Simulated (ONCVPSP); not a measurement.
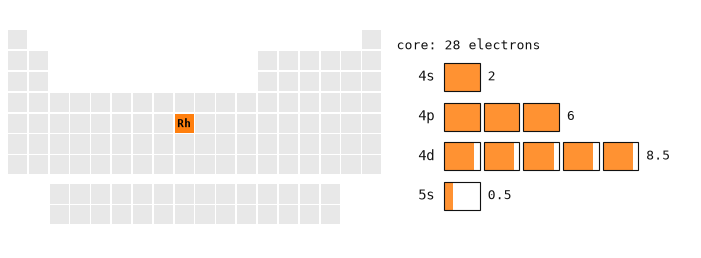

Fig. 1: Left, the place of rhodium in the periodic table; right, the valence shells of the reference configuration: a box for each of the 2l + 1 orbitals, shaded by the share of the shell that is filled, with the electron count at the right.

# Pseudopotential generation: Rh (part 1 of 2)

- system: rhodium (Rh, Z = 45), core [Ar] 3d10, reference valence 4s2 4p6 4d8.5 5s0.5, valence charge 17.
- method: ONCV potential, BLYP, fully relativistic, made with ONCVPSP 4.0.1

**Output (extracts)**
```
ONCVPSP  (Optimized Norm-Conservinng Vanderbilt PSeudopotential)
relativistic version 4.0.1

#   n    l    f        energy (Ha)
    1    0    2.00    -8.4629470D+02
    2    0    2.00    -1.2260922D+02
    2    1    6.00    -1.0820991D+02    -1.1352763D+02
    3    0    2.00    -2.1848965D+01
    3    1    6.00    -1.7380396D+01    -1.8295017D+01
    3    2   10.00    -1.0904151D+01    -1.1084549D+01
    4    0    2.00    -2.9689775D+00
    4    1    6.00    -1.7473415D+00    -1.8909165D+00
    4    2    8.50    -1.6505043D-01    -1.7887412D-01
    5    0    0.50    -1.4229836D-01

Reference configufation results
  iterations    39
  all-electron total energy (Ha)   -4.78561192D+03

Begin loop to  construct optimized pseudo wave functions
and semi-local pseudopoentials for all angular momenta

Calculating optimized projector #   1

 for l=   0

    Fraction of norm inside rc  0.967774
    Optimizing pswf for qcut=   5.61 a_B^-1,  ecut=  15.72 Ha
    Residual kinetic energy error=  1.69D-04 Ha

    Energy error per electron        Cutoff
         Ha          eV             Ha
         0.01000     0.27211        5.67
         0.00100     0.02721       11.47
         0.00010     0.00272       23.43
         0.00001     0.00027       61.43

Calculating optimized projector #   2

 for l=   0

    Fraction of norm inside rc  0.055544
    Optimizing pswf for qcut=   5.61 a_B^-1,  ecut=  15.72 Ha
    Residual kinetic energy error=  1.71D-04 Ha

    Energy error per electron        Cutoff
         Ha          eV             Ha
         0.01000     0.27211        4.50
         0.00100     0.02721       10.79
         0.00010     0.00272       17.67
         0.00001     0.00027       68.82

Calculating optimized projector #   1

 for l=   1

    Fraction of norm inside rc  0.922191
    Optimizing pswf for qcut=   8.90 a_B^-1,  ecut=  39.62 Ha
    Residual kinetic energy error=  7.41D-08 Ha

    Energy error per electron        Cutoff
         Ha          eV             Ha
         0.01000     0.27211       12.44
         0.00100     0.02721       15.54
         0.00010     0.00272       18.59
         0.00001     0.00027       28.41

Calculating optimized projector #   1

 for l=   1

    Fraction of norm inside rc  0.934746
    Optimizing pswf for qcut=   8.90 a_B^-1,  ecut=  39.62 Ha
    Residual kinetic energy error=  6.09D-08 Ha

    Energy error per electron        Cutoff
         Ha          eV             Ha
         0.01000     0.27211       13.49
         0.00100     0.02721       17.03
         0.00010     0.00272       19.93
         0.00001     0.00027       22.98

   Wellstate for l =  2  n =  5 kap= -3
     eigenvalue =   0.2349
     asymptotic potential =   0.7349
     half-point radius =  8.1083

Calculating optimized projector #   1

 for l=   2

    Fraction of norm inside rc  0.737228
    Optimizing pswf for qcut=   7.20 a_B^-1,  ecut=  25.90 Ha
    Residual kinetic energy error=  2.42D-06 Ha

    Energy error per electron        Cutoff
         Ha          eV             Ha
         0.01000     0.27211       15.49
         0.00100     0.02721       19.12
         0.00010     0.00272       21.97
         0.00001     0.00027       24.29

Calculating optimized projector #   2

 for l=   2

    Fraction of norm inside rc  0.067335
    Optimizing pswf for qcut=   7.20 a_B^-1,  ecut=  25.90 Ha
    Residual kinetic energy error=  5.25D-07 Ha

    Energy error per electron        Cutoff
         Ha          eV             Ha
         0.01000     0.27211       11.92
         0.00100     0.02721       16.56
         0.00010     0.00272       20.18
         0.00001     0.00027       22.89

   Wellstate for l =  2  n =  5 kap=  2
     eigenvalue =   0.2211

Calculating optimized projector #   1

 for l=   2

    Fraction of norm inside rc  0.750521
    Optimizing pswf for qcut=   7.20 a_B^-1,  ecut=  25.90 Ha
    Residual kinetic energy error=  2.65D-06 Ha

    Energy error per electron        Cutoff
         Ha          eV             Ha
         0.01000     0.27211       15.62
         0.00100     0.02721       19.23
         0.00010     0.00272       22.06
         0.00001     0.00027       24.38

Calculating optimized projector #   2

 for l=   2

    Fraction of norm inside rc  0.063811
    Optimizing pswf for qcut=   7.20 a_B^-1,  ecut=  25.90 Ha
    Residual kinetic energy error=  5.55D-07 Ha

    Energy error per electron        Cutoff
         Ha          eV             Ha
         0.01000     0.27211       11.96
         0.00100     0.02721       16.61
         0.00010     0.00272       20.24
         0.00001     0.00027       22.93

   Wellstate for l =  3  n =  4 kap= -4
     eigenvalue =   0.2700
     asymptotic potential =   0.7700
     half-point radius = 10.6948

   Wellstate for l =  3  n =  5 kap= -4
     eigenvalue =   0.7700
     asymptotic potential =   1.2700
     half-point radius =  7.6162

Calculating optimized projector #   1

 for l=   3

    Fraction of norm inside rc  0.000954
    Optimizing pswf for qcut=   7.40 a_B^-1,  ecut=  27.39 Ha
    Residual kinetic energy error=  6.52D-07 Ha

    Energy error per electron        Cutoff
         Ha          eV             Ha
         0.01000     0.27211        0.82
         0.00100     0.02721        3.93
         0.00010     0.00272       13.45
         0.00001     0.00027       20.79

Calculating optimized projector #   2

 for l=   3

    Fraction of norm inside rc  0.027838
    Optimizing pswf for qcut=   7.40 a_B^-1,  ecut=  27.39 Ha
    Residual kinetic energy error=  4.00D-05 Ha

    Energy error per electron        Cutoff
         Ha          eV             Ha
         0.01000     0.27211       10.52
         0.00100     0.02721       19.23
         0.00010     0.00272       25.31
         0.00001     0.00027       31.77

   Wellstate for l =  3  n =  4 kap=  3
     eigenvalue =   0.2700

   Wellstate for l =  3  n =  5 kap=  3
     eigenvalue =   0.7700

Calculating optimized projector #   1

 for l=   3

    Fraction of norm inside rc  0.000955
    Optimizing pswf for qcut=   7.40 a_B^-1,  ecut=  27.39 Ha
    Residual kinetic energy error=  6.57D-07 Ha

    Energy error per electron        Cutoff
         Ha          eV             Ha
         0.01000     0.27211        0.82
         0.00100     0.02721        3.94
         0.00010     0.00272       13.48
         0.00001     0.00027       20.81

Calculating optimized projector #   2

 for l=   3

    Fraction of norm inside rc  0.027899
    Optimizing pswf for qcut=   7.40 a_B^-1,  ecut=  27.39 Ha
    Residual kinetic energy error=  4.04D-05 Ha

    Energy error per electron        Cutoff
         Ha          eV             Ha
         0.01000     0.27211       10.55
         0.00100     0.02721       19.26
         0.00010     0.00272       25.33
         0.00001     0.00027       31.80

Construct Vanderbilt / Kleinmman-Bylander projectors

B matrix Hermiticity error, ll=  0  kap= -1
   1   2    2.7925D-04

  Orthonormal projector coefficients  3.9949E+00  8.1027E-01

B matrix Hermiticity error, ll=  2  kap= -3
   1   2    2.3923D-05

  Orthonormal projector coefficients -8.2802E-01  2.5224E-01

B matrix Hermiticity error, ll=  2  kap=  2
   1   2    2.4604D-05

  Orthonormal projector coefficients -8.4239E-01  4.5918E-01

B matrix Hermiticity error, ll=  3  kap= -4
   1   2    3.3920D-07

  Orthonormal projector coefficients -3.8318E+00  2.9529E+00

B matrix Hermiticity error, ll=  3  kap=  3
   1   2    3.3996D-07

  Orthonormal projector coefficients -3.8353E+00  3.0012E+00

 Orthonormal scalar projector coefficients, l =  1

 Orthonormal spin-orbit projector coefficients, l =  1

 Orthonormal scalar projector coefficients, l =  2
 -8.3238E-01  3.3295E-01  6.8559E-04 -5.7852E-06

 Orthonormal spin-orbit projector coefficients, l =  2
 -9.5254E-02  1.6487E-02  1.8994E-03 -1.6378E-04

 Orthonormal scalar projector coefficients, l =  3
 -3.8333E+00  2.9736E+00  3.5362E-06 -1.2065E-07

 Orthonormal spin-orbit projector coefficients, l =  3
 -1.5413E-02  2.4632E-03  2.2483E-04 -6.3305E-05

Model core correction analysis
  based on d2Exc/dn_idn_j

d2excae - all-electron derivatives

   -2.547239D-02   -2.256245D-02   -1.258298D-02   -1.282016D-03
   -2.256252D-02   -2.096904D-02   -1.313693D-02   -1.591226D-03
   -1.258305D-02   -1.313697D-02   -1.257464D-02   -6.312742D-03
   -1.282013D-03   -1.591181D-03   -6.311804D-03   -1.929775D-02

d2excps - pseudofunction derivatives with no core correction

   -5.068550D-02   -3.336066D-02   -1.513760D-02   -3.046481D-03
   -3.336316D-02   -3.084330D-02   -1.799086D-02   -2.400226D-03
   -1.513792D-02   -1.799098D-02   -1.801346D-02   -8.182791D-03
   -3.047139D-03   -2.400104D-03   -8.180539D-03   -2.439185D-02

rms 2nd derivative error    8.279080E-03

rmatch, rhocmatch    0.6620   18.8824

Teter function model core charge with specified parameters

d2excps - pseudofunction derivatives with core correction

   -2.912238D-02   -2.591815D-02   -1.425649D-02   -1.594710D-03
   -2.591813D-02   -2.643444D-02   -1.714068D-02   -1.955505D-03
   -1.425651D-02   -1.714074D-02   -1.771087D-02   -8.147544D-03
   -1.594672D-03   -1.955355D-03   -8.145292D-03   -2.429143D-02

rms 2nd derivative error    3.180822E-03

Pseudoatom total energy -110.776368

Diagnostic tests using Vanderbilt-Kleinman-Bylander pseudopotentials
  relativistic with J = L +/- 1/2 projectors

   l  kap   rcore       rmatch      e in        delta e    norm test   slope test

   0  -1   1.7034407   1.7551608  -2.9689775   0.0000030   1.0002207   1.0002039
   0  -1   1.7034407   1.7551608  -0.1422984   0.0000024   1.0000290   1.0000227

   1  -2   1.7034407   1.7551608  -1.7473415  -0.0465832   1.0224837   1.0041492
   1   1   1.7034407   1.7551608  -1.8909165   0.0969918   0.9549648   0.9897820

   2  -3   2.0020388   2.0628250  -0.1650504  -0.0000171   1.0000789   1.0000546
   2   2   2.0020388   2.0628250  -0.1788741  -0.0000140   1.0000896   1.0000469
   2  -3   2.0020388   2.0628250   0.2349496  -0.0000002   1.0001159   1.0001159
   2   2   2.0020388   2.0628250   0.2331619   0.0000019   1.0001069   1.0001069

   3  -4   1.7034407   1.7551608   0.2700000   0.0000129   1.0000536   1.0000536
   3   3   1.7034407   1.7551608   0.2699977   0.0000235   1.0000556   1.0000556
   3  -4   1.7034407   1.7551608   0.7700000   0.0000179   1.0000684   1.0000684
   3   3   1.7034407   1.7551608   0.7699659   0.0000263   1.0000706   1.0000706

Diagnostic tests using Vanderbilt-Kleinman-Bylander pseudopotentials
  relativistic with scalar and spin-orbit non-local projectors

   l  kap   rcore       rmatch      e in        delta e    norm test   slope test

   0  -1   1.7034407   1.7551608  -2.9689775   0.0000030   1.0002207   1.0002039
   0  -1   1.7034407   1.7551608  -0.1422984   0.0000024   1.0000290   1.0000227

   1  -2   1.7034407   1.7551608  -1.7473415  -0.0465832   1.0224837   1.0041492
   1   1   1.7034407   1.7551608  -1.8909165   0.0969918   0.9549648   0.9897820

   2  -3   2.0020388   2.0628250  -0.1650504  -0.0002291   1.0000701   0.9994895
   2   2   2.0020388   2.0628250  -0.1788741  -0.0002279   1.0000843   0.9995179
   2  -3   2.0020388   2.0628250   0.2349496  -0.0002150   1.0000075   1.0000075
   2   2   2.0020388   2.0628250   0.2331619  -0.0002055   0.9999944   0.9999944

   3  -4   1.7034407   1.7551608   0.2700000   0.0000113   1.0000537   1.0000537
   3   3   1.7034407   1.7551608   0.2699977   0.0000220   1.0000558   1.0000558
   3  -4   1.7034407   1.7551608   0.7700000   0.0000162   1.0000685   1.0000685
   3   3   1.7034407   1.7551608   0.7699659   0.0000247   1.0000708   1.0000708

Ghost test for J = L + 1/2

 Testing for bound ghosts
   n   l    E NL Schr. Eq   E Basis Diag.   E Cutoff

   1   0       -2.968975       -2.968974     91.28
   2   0       -0.142296       -0.080857     91.28

   3   2       -0.165068       -0.163569     64.47

 Testing for highly-localized positive-energy ghosts
       l    <radius>/rc     E Basis Diag.   E Cutoff

Ghost test for J = L - 1/2

 Testing for bound ghosts
   n   l    E NL Schr. Eq   E Basis Diag.   E Cutoff

   1   0       -2.968975       -2.968974     91.28
   2   0       -0.142296       -0.080857     91.28

   3   2       -0.178888       -0.177610     64.47

 Testing for highly-localized positive-energy ghosts
       l    <radius>/rc     E Basis Diag.   E Cutoff

Test configuration 0

   n   l kap    f        eae           eps        diff
   1   0  -1  2.0000 -846.29470182
   2   0  -1  2.0000 -122.60922010
   2   1  -2  4.0000 -108.20990736
   2   1   1  2.0000 -113.52763029
   3   0  -1  2.0000  -21.84896501
   3   1  -2  4.0000  -17.38039613
   3   1   1  2.0000  -18.29501678
   3   2  -3  6.0000  -10.90415109
   3   2   2  4.0000  -11.08454857
   4   0  -1  2.0000   -2.96897754   -2.96897454    3.00E-06
   4   1  -2  4.0000   -1.74734149   -1.79392467   -4.66E-02
   4   1   1  2.0000   -1.89091648   -1.79392467    9.70E-02
   4   2  -3  5.1000   -0.16505043   -0.16506751   -1.71E-05
   4   2   2  3.4000   -0.17887412   -0.17888809   -1.40E-05
   5   0  -1  0.5000   -0.14229836   -0.14229598    2.38E-06

    Total energies and differences
      AE_ref= -4.78561192E+03  AE_tst= -4.78561192E+03  dif=  0.00E+00
      PS_ref= -1.10776368E+02  PS_tst= -1.10776368E+02  dif=  8.53E-14
      PSP excitation error= -8.53E-14

Test configuration 1

   n   l kap    f        eae           eps        diff
   1   0  -1  2.0000 -846.35272833
   2   0  -1  2.0000 -122.67061206
   2   1  -2  4.0000 -108.27108681
   2   1   1  2.0000 -113.58872890
   3   0  -1  2.0000  -21.90976938
   3   1  -2  4.0000  -17.44120635
   3   1   1  2.0000  -18.35583457
   3   2  -3  6.0000  -10.96520405
   3   2   2  4.0000  -11.14560834
   4   0  -1  2.0000   -3.02659588   -3.02505427    1.54E-03
   4   1  -2  4.0000   -1.80258503   -1.84883025   -4.62E-02
   4   1   1  2.0000   -1.94681405   -1.84883025    9.80E-02
   4   2  -3  4.8000   -0.20854653   -0.20848155    6.50E-05
   4   2   2  3.2000   -0.22296170   -0.22286662    9.51E-05
   5   0  -1  1.0000   -0.15873173   -0.15875377   -2.20E-05

    Total energies and differences
      AE_ref= -4.78561192E+03  AE_tst= -4.78559110E+03  dif=  2.08E-02
      PS_ref= -1.10776368E+02  PS_tst= -1.10755556E+02  dif=  2.08E-02
      PSP excitation error=  1.60E-05

Test configuration 2
```

(Continued in part 2.) Outcome of the run: generated; no spin-orbit splitting in 4p; the pseudo-atom misses its reference levels by up to 2.64 eV (4p).

The ONCVPSP run behind this took 5.7 s of wall time on one thread (processor not recorded).
